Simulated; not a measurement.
# H adsorbed on Rh: density of states

H on a (111) slab of Rh, 4 metal layers, three H atoms per 2 × 2 cell. A PBE calculation by the program (a plane-wave cutoff of 420 eV and 12 × 12 × 1 k-points). Curves are smoothed (Gaussian, σ = 0.15 eV).

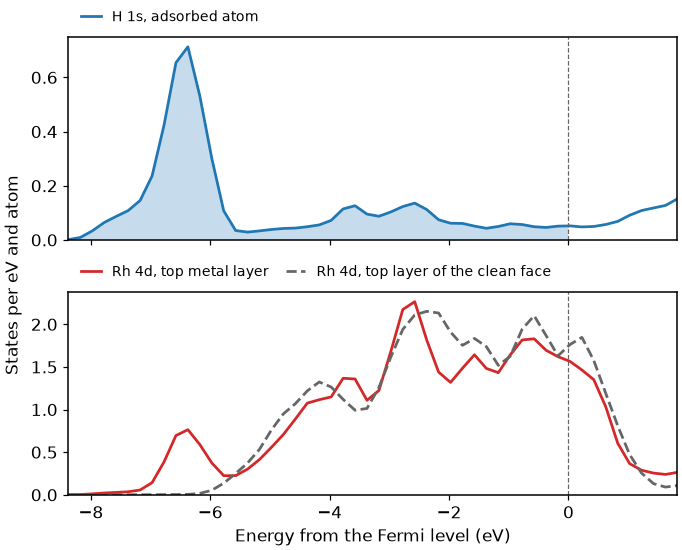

The filled H 1s states hold 1.1 electrons and peak at −6.4 eV. Counted from −8.4 eV up, the filled Rh 4d states of the top metal layer are centred at −2.7 eV, against −2.4 eV without H. The work function is 5.21 eV, against 5.14 eV for the clean face.

Run times and hardware (PBE, cutoff 420 eV), all on 1 × NVIDIA GB200 with 8 threads of Arm Neoverse V2, shared host:

| run | formula | atoms | k-mesh | wall time |
| --- | --- | --- | --- | --- |
| relaxation of atoms and DOS | Rh | 4 | 18×18×1 | 3 s |
| SCF, states at listed k-points and DOS | H3Rh16 | 19 | 12×12×1 | 9 s |
